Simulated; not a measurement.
Geometry relaxation, with input and output: Si$_{2}$H$_{6}$O (part 1 of 2)

- system: Si$_{2}$H$_{6}$O
- method: RKS PBE/def2-SVP

The input holds or restrains some coordinates. It belongs to a series of runs on one base structure; here: pulled along the bonds that form and break, towards end B.

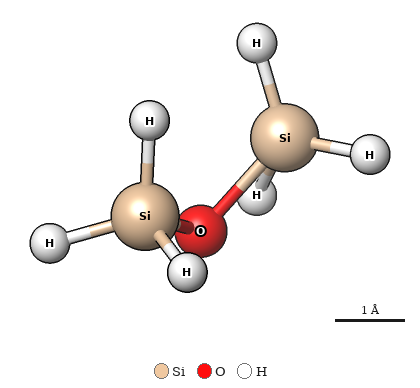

Figure 1. The input geometry (ball-and-stick view, seen at a tilt). Bond lengths as drawn: H–Si 1.46 to 1.66 Å and O–Si 1.68 to 1.88 Å.

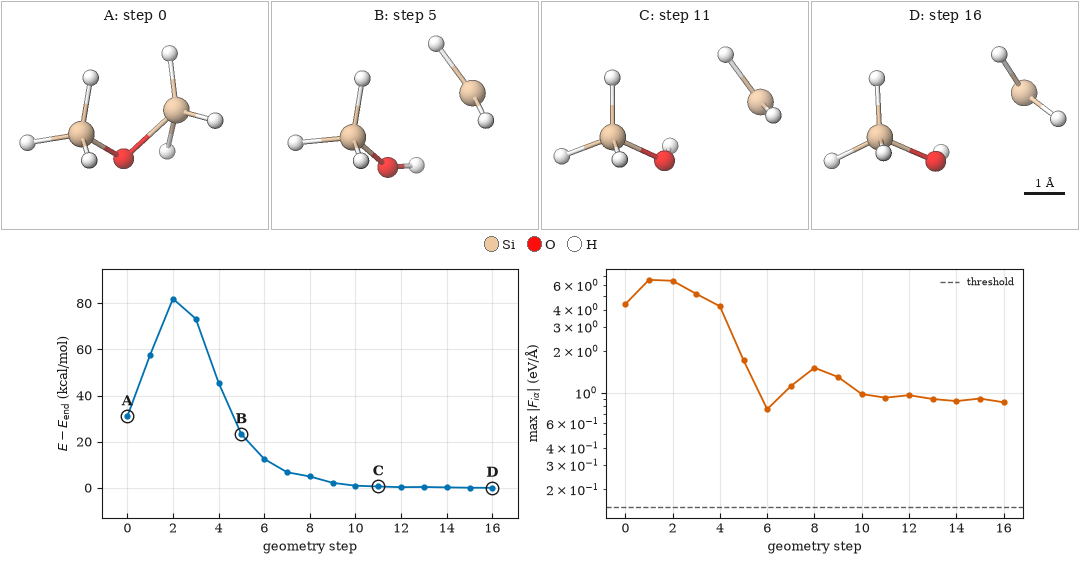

Figure 2. Frames of the restrained relaxation (ball-and-stick view, seen at a tilt) above the curves, on which the letters mark them (the first geometry is step 0 here and step 1 in the log).

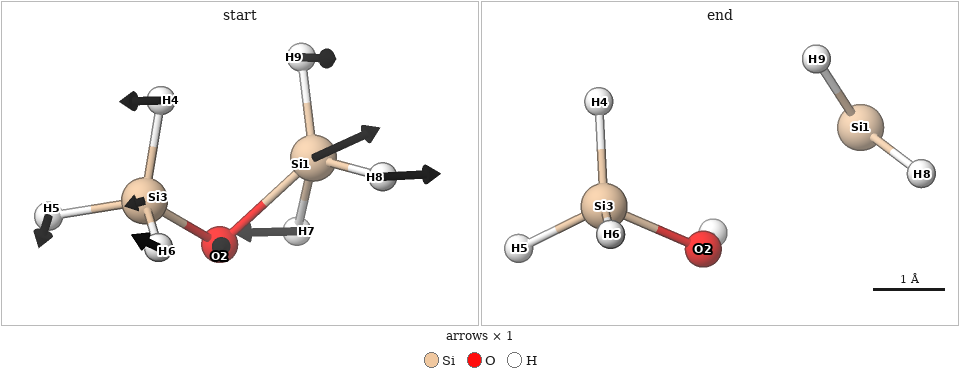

Figure 3. Before (left) and after (right) the restrained relaxation, at one scale (ball-and-stick view, seen at a tilt). The black arrows give the displacements, at true length. The largest move after the best rigid fit is that of Si1, 1.14 Å. Largest moves by element: Si 1.14 Å, H 0.94 Å, O 0.37 Å. Among the contacts that change: Si1–H7 1.660 → 2.665 Å, Si1–O2 1.880 → 2.859 Å, O2–H7 1.381 → 0.992 Å, Si1–H9 1.459 → 1.548 Å. New bonds form: O2–H7 (1.38 → 0.99 Å). Bonds break: Si1–H7 (1.66 → 2.67 Å), Si1–O2 (1.88 → 2.86 Å). Among the angles that change: H8–Si1–H9 109.5° → 91.8°, O2–Si3–H6 109.5° → 105.2°. The energy falls by 31.0 kcal/mol in 16 geometry steps. The largest force component goes from 4.4 to 0.85 eV/Å. (Atoms are counted from 1 in the order of the input.)

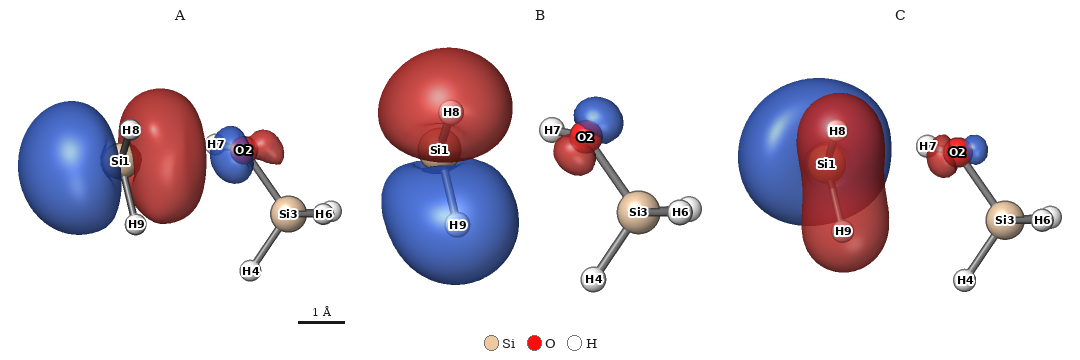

Figure 4. Three frontier orbitals at ±0.1 Å⁻³ᐟ² (red and blue are the two phases). B is the HOMO−1 (−7.52 eV). Its weight (Hirshfeld) is mainly on Si1 (45 %), H9 (25 %) and H8 (25 %). C is the HOMO (−5.51 eV). Its weight (Hirshfeld) is mainly on Si1 (75 %), H8 (10 %) and H9 (10 %). A is the LUMO (−3.38 eV). Its weight (Hirshfeld) is mainly on Si1 (80 %). The HOMO–LUMO gap is 2.13 eV between the orbital energies.

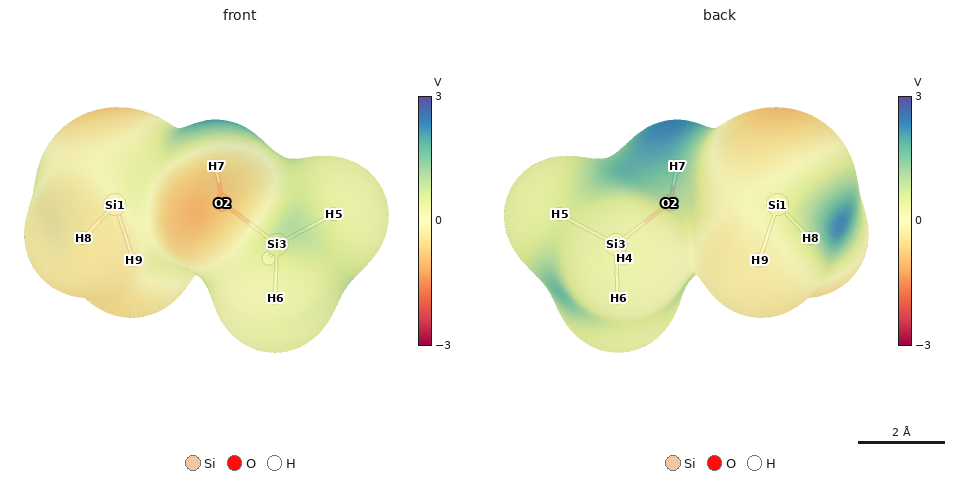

Figure 5. The molecular electrostatic potential painted on the density surface at 0.002 e/bohr³, seen at a tilt and from behind; red is negative and blue positive. A positive charge is drawn to the negative regions and a negative charge to the positive ones.

These pictures come from the run below.

## The input
```yaml
crystal:
  periodic: [false, false, false]
  atoms:
    - { symbol: Si, position_ang: [0.0, 0.0, 0.0] }
    - { symbol: O, position_ang: [1.0382, 0.0, 1.5673] }
    - { symbol: Si, position_ang: [-0.2765, -0.4067, 2.5309] }
    - { symbol: H, position_ang: [-1.2008, -1.2403, 1.7677] }
    - { symbol: H, position_ang: [0.1876, -1.1432, 3.7029] }
    - { symbol: H, position_ang: [-0.9605, 0.8095, 2.9606] }
    - { symbol: H, position_ang: [1.629, 0.0, 0.3193] }
    - { symbol: H, position_ang: [-0.6877, 1.1914, -0.4862] }
    - { symbol: H, position_ang: [-0.6877, -1.1914, -0.4862] }
basis:
  gaussian: { orbitals: def2-SVP }
hamiltonian:
  xc: pbe
relax:
  f_tol: 0.15
  max_steps: 25
  restrain:
    - { distance: [1, 6], at: 1.01, k: 30.0 }
    - { distance: [0, 1], at: 2.88, k: 30.0 }
    - { distance: [0, 6], at: 2.66, k: 30.0 }
output:
  orbitals: {}
```

Launch command:
```bash
dft run input.yaml --threads 1 --pin off --max-ram 2048MiB --backend cpu --events-out ev --progress --plain --runs-dir out
```

## What the program printed
```
The last accepted step is kept in [file] (removed where the run ends without a failure and the disk answers)
Engine: dft, x86_64-unknown-linux-gnu
Functional definition: PBE
  parameter kappa = 0.804
  parameter beta = 0.06672455060314922
  exchange = pbe_x(kappa = kappa, mu = beta*pi^2/3)
  correlation = pbe_c(beta = beta)
883 factors; their error is unknown
mean field evaluation 1: about -17874.2734 eV, gradient 5.3e1 eV
mean field evaluation 2: about -17811.9243 eV, gradient 1.7e2 eV
mean field evaluation 4: about -17879.4037 eV, gradient 1.1e1 eV
mean field evaluation 8: about -17879.8757 eV, gradient 2.4e-1 eV
mean field evaluation 16: about -17879.8074 eV, gradient 6.2e-5 eV
mean field -17879.80738336 eV, -657.0708019699 hartree, gradient 1.0e-5 eV, S^2 0.000000; 0 other end points of the search recorded, 0 dependent functions left out
the calculation of the forces begins
reference -17879.80741855 eV, -657.0708032630 hartree; 21, 21 occupied and 59, 59 virtual orbitals, 883 factors
relax step   1: F+E_penalty+E_count = -17879.80738336 eV  Δ(F+E_penalty+E_count) = +0.000e0 eV  max|allowed force component| = 4.380e0 eV/Å  E_restraint = 32.06309615 eV  max|allowed force component, restraints' pulls added| = 4.163e1 eV/Å  Δτ_max = 0.0000 Å  (26 SCF iters, accepted)
  distance O 1 - H 6 = 1.3808 Å
  distance Si 0 - O 1 = 1.8800 Å
  distance Si 0 - H 6 = 1.6600 Å
these checks for a lower state are left out or cut short: starts, cluster_reference, orbital_swaps, neighbouring_geometries, increment
883 factors; their error is unknown
mean field -17878.65040126 eV, -657.0282836619 hartree, gradient 6.2e-6 eV, S^2 0.000000; 0 other end points of the search recorded, 0 dependent functions left out
[... from here on the field's lines of each further geometry are left out, up to the last ...]
relax step   2: F+E_penalty+E_count = -17878.65040126 eV  Δ(F+E_penalty+E_count) = +1.157e0 eV  max|allowed force component| = 6.560e0 eV/Å  E_restraint = 17.39117451 eV  max|allowed force component, restraints' pulls added| = 2.668e1 eV/Å  Δτ_max = 0.1959 Å  (35 SCF iters, accepted)
relax step   3: F+E_penalty+E_count = -17877.59598581 eV  Δ(F+E_penalty+E_count) = +1.054e0 eV  max|allowed force component| = 6.460e0 eV/Å  E_restraint = 7.01167544 eV  max|allowed force component, restraints' pulls added| = 1.503e1 eV/Å  Δτ_max = 0.1948 Å  (35 SCF iters, accepted)
relax step   4: F+E_penalty+E_count = -17877.97152461 eV  Δ(F+E_penalty+E_count) = -3.755e-1 eV  max|allowed force component| = 5.196e0 eV/Å  E_restraint = 1.15217808 eV  max|allowed force component, restraints' pulls added| = 7.837e0 eV/Å  Δτ_max = 0.1945 Å  (37 SCF iters, accepted)
relax step   5: F+E_penalty+E_count = -17879.17351376 eV  Δ(F+E_penalty+E_count) = -1.202e0 eV  max|allowed force component| = 4.225e0 eV/Å  E_restraint = 0.01769838 eV  max|allowed force component, restraints' pulls added| = 3.350e0 eV/Å  Δτ_max = 0.1945 Å  (36 SCF iters, accepted)
relax step   6: F+E_penalty+E_count = -17880.14441535 eV  Δ(F+E_penalty+E_count) = -9.709e-1 eV  max|allowed force component| = 1.720e0 eV/Å  E_restraint = 0.03265931 eV  max|allowed force component, restraints' pulls added| = 2.461e0 eV/Å  Δτ_max = 0.1960 Å  (28 SCF iters, accepted)
relax step   7: F+E_penalty+E_count = -17880.60714088 eV  Δ(F+E_penalty+E_count) = -4.627e-1 eV  max|allowed force component| = 7.605e-1 eV/Å  E_restraint = 0.04564767 eV  max|allowed force component, restraints' pulls added| = 1.851e0 eV/Å  Δτ_max = 0.1948 Å  (27 SCF iters, accepted)
relax step   8: F+E_penalty+E_count = -17880.85686732 eV  Δ(F+E_penalty+E_count) = -2.497e-1 eV  max|allowed force component| = 1.117e0 eV/Å  E_restraint = 0.00929791 eV  max|allowed force component, restraints' pulls added| = 9.858e-1 eV/Å  Δτ_max = 0.2000 Å  (32 SCF iters, accepted)
relax step   9: F+E_penalty+E_count = -17880.93653568 eV  Δ(F+E_penalty+E_count) = -7.967e-2 eV  max|allowed force component| = 1.518e0 eV/Å  E_restraint = 0.01398642 eV  max|allowed force component, restraints' pulls added| = 1.892e0 eV/Å  Δτ_max = 0.1585 Å  (32 SCF iters, accepted)
relax step  10: F+E_penalty+E_count = -17881.05568850 eV  Δ(F+E_penalty+E_count) = -1.192e-1 eV  max|allowed force component| = 1.301e0 eV/Å  E_restraint = 0.00940391 eV  max|allowed force component, restraints' pulls added| = 6.006e-1 eV/Å  Δτ_max = 0.1998 Å  (27 SCF iters, accepted)
relax step  11: F+E_penalty+E_count = -17881.11062706 eV  Δ(F+E_penalty+E_count) = -5.494e-2 eV  max|allowed force component| = 9.794e-1 eV/Å  E_restraint = 0.01299766 eV  max|allowed force component, restraints' pulls added| = 1.157e-1 eV/Å  Δτ_max = 0.2000 Å  (26 SCF iters, accepted)
relax step  12: F+E_penalty+E_count = -17881.12476519 eV  Δ(F+E_penalty+E_count) = -1.414e-2 eV  max|allowed force component| = 9.221e-1 eV/Å  E_restraint = 0.01706778 eV  max|allowed force component, restraints' pulls added| = 4.072e-1 eV/Å  Δτ_max = 0.1613 Å  (27 SCF iters, accepted)
relax step  13: F+E_penalty+E_count = -17881.13791519 eV  Δ(F+E_penalty+E_count) = -1.315e-2 eV  max|allowed force component| = 9.609e-1 eV/Å  E_restraint = 0.01501026 eV  max|allowed force component, restraints' pulls added| = 7.069e-2 eV/Å  Δτ_max = 0.1988 Å  (27 SCF iters, accepted)
relax step  14: F+E_penalty+E_count = -17881.13449387 eV  Δ(F+E_penalty+E_count) = +3.421e-3 eV  max|allowed force component| = 9.020e-1 eV/Å  E_restraint = 0.01073702 eV  max|allowed force component, restraints' pulls added| = 3.290e-1 eV/Å  Δτ_max = 0.1950 Å  (26 SCF iters, accepted)
relax step  15: F+E_penalty+E_count = -17881.14171955 eV  Δ(F+E_penalty+E_count) = -7.226e-3 eV  max|allowed force component| = 8.713e-1 eV/Å  E_restraint = 0.01233562 eV  max|allowed force component, restraints' pulls added| = 2.516e-1 eV/Å  Δτ_max = 0.0508 Å  (27 SCF iters, accepted)
relax step  16: F+E_penalty+E_count = -17881.14809734 eV  Δ(F+E_penalty+E_count) = -6.378e-3 eV  max|allowed force component| = 9.087e-1 eV/Å  E_restraint = 0.01308694 eV  max|allowed force component, restraints' pulls added| = 1.665e-1 eV/Å  Δτ_max = 0.1351 Å  (27 SCF iters, accepted)
the calculation of the forces begins
reference -17881.15032214 eV, -657.1201540598 hartree; 21, 21 occupied and 59, 59 virtual orbitals, 883 factors
relax step  17: F+E_penalty+E_count = -17881.15028389 eV  Δ(F+E_penalty+E_count) = -2.187e-3 eV  max|allowed force component| = 8.545e-1 eV/Å  E_restraint = 0.01206240 eV  max|allowed force component, restraints' pulls added| = 6.066e-2 eV/Å  Δτ_max = 0.0981 Å  (27 SCF iters, accepted)
  distance O 1 - H 6 = 0.9916 Å
  distance Si 0 - O 1 = 2.8591 Å
  distance Si 0 - H 6 = 2.6653 Å
883 factors; their error is unknown
mean field -17881.15028389 eV, -657.1201526541 hartree, gradient 1.4e-5 eV, S^2 0.000000; 1 other end points of the search recorded, 0 dependent functions left out
the calculation of the forces begins
reference -17881.15032214 eV, -657.1201540598 hartree; 21, 21 occupied and 59, 59 virtual orbitals, 883 factors
Total energy: -17881.15032214 eV, -657.1201540598 hartree
Atom 0 at     0.017897    -0.067283    -1.137508 Å, force     0.056146     0.095171     0.486200 eV/Å
Atom 1 at     0.784921     0.267099     1.596438 Å, force     0.220105    -0.355068    -0.854477 eV/Å
Atom 2 at    -0.126156    -0.509656     2.810983 Å, force    -0.013448    -0.044796    -0.060657 eV/Å
Atom 3 at    -0.868005    -1.695748     2.261113 Å, force    -0.014811    -0.022090     0.007437 eV/Å
Atom 4 at     0.775074    -0.978714     3.922081 Å, force    -0.003573     0.037301     0.004544 eV/Å
Atom 5 at    -1.087166     0.526200     3.304709 Å, force     0.033026    -0.001948     0.009033 eV/Å
Atom 6 at     1.436947    -0.297161     1.106893 Å, force    -0.296829     0.297628     0.425345 eV/Å
Atom 7 at    -0.530811     1.363988    -1.320990 Å, force     0.010582    -0.011638    -0.005869 eV/Å
Atom 8 at    -1.361100    -0.589425    -0.667420 Å, force     0.008802     0.005439    -0.011556 eV/Å
Dipole moment:     0.063741    -0.202394     0.222137 e Å
```

Time and hardware: the PBE/def2-SVP relaxation behind this (9 atoms in its input) took 18 s on one thread of Intel Xeon 6975P-C (Granite Rapids), with a peak memory of 0.15 GiB. The host was shared with other jobs. The program was a development build.
